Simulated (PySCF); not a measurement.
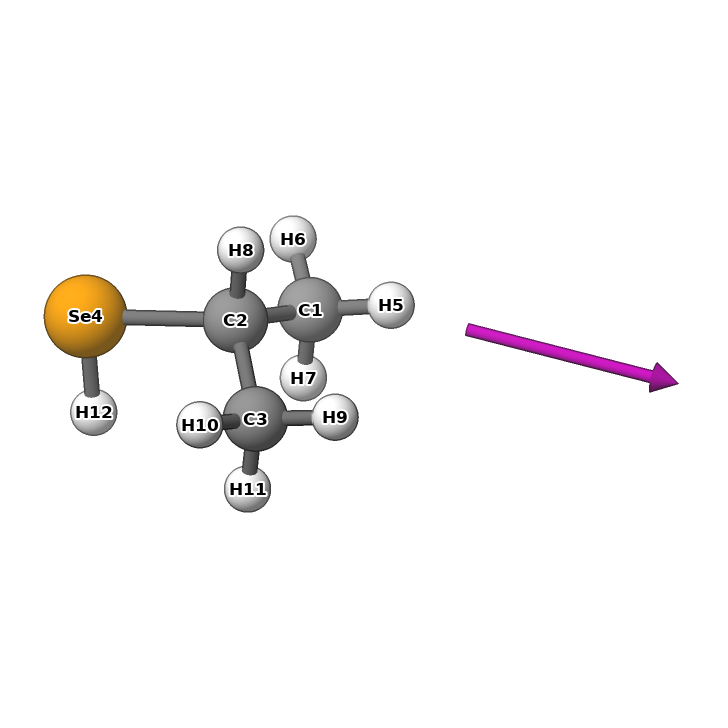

The arrow beside the molecule shows the direction of the dipole moment, from the negative to the positive end (its length means nothing). The geometry was computed by an optimisation with GFN2-xTB. No frequency run is at hand to confirm it as a minimum. Level of theory: B3LYP/def2-SVPD, gas phase (PySCF 2.14.0).

### How large is the dipole moment?

1.71 D; it points from the side of Se4 to the side of H5, H9 (the outermost atoms at the two ends).

The geometry is semi-empirical. Around Se such bond lengths and angles can be off by a tenth of an ångström or more and by several degrees, and values that hang on the shape move with them.

The TDDFT B3LYP/def2-SVPD run behind this (12 atoms in its input) took 9.2 s of wall time on one thread (processor not recorded).
